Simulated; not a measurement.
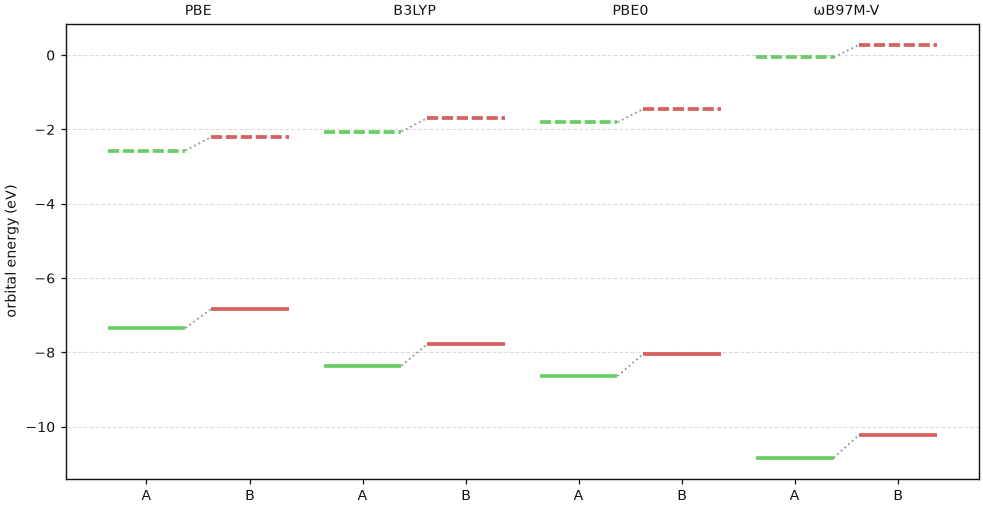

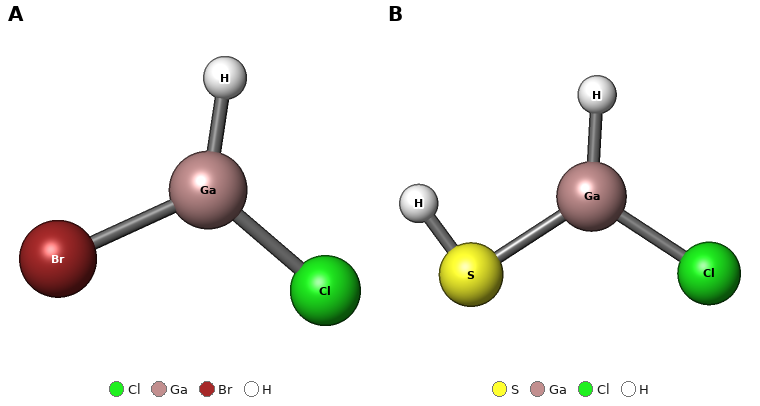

One change: A, GaHBrCl (SMILES [Cl][GaH][Br]), becomes B, GaH₂SCl (SMILES [SH][GaH][Cl]). Br on Ga is replaced by SH. HOMO (solid) and LUMO (dashed) computed in def2-TZVPP at PBE0-D4/def2-TZVP geometries, both minima by their frequencies, gas phase. Empty levels above zero depend strongly on the basis.

Q: What does the change do to HOMO and LUMO?

A: PBE: the HOMO rises by 0.52 eV, the LUMO rises by 0.36 eV, and the separation goes from 4.78 to 4.63 eV. B3LYP: the HOMO rises by 0.58 eV, the LUMO rises by 0.37 eV, and the separation goes from 6.30 to 6.09 eV. PBE0: the HOMO rises by 0.60 eV, the LUMO rises by 0.36 eV, and the separation goes from 6.83 to 6.59 eV. ωB97M-V: the HOMO rises by 0.63 eV, the LUMO rises by 0.35 eV, and the separation goes from 10.78 to 10.50 eV.

Q: Do the functionals agree on the effect?

A: They agree on the direction for both levels; the HOMO shift lies between 0.52 and 0.63 eV and the LUMO shift between 0.35 and 0.37 eV, while the separations themselves differ by up to 6.0 eV between functionals.
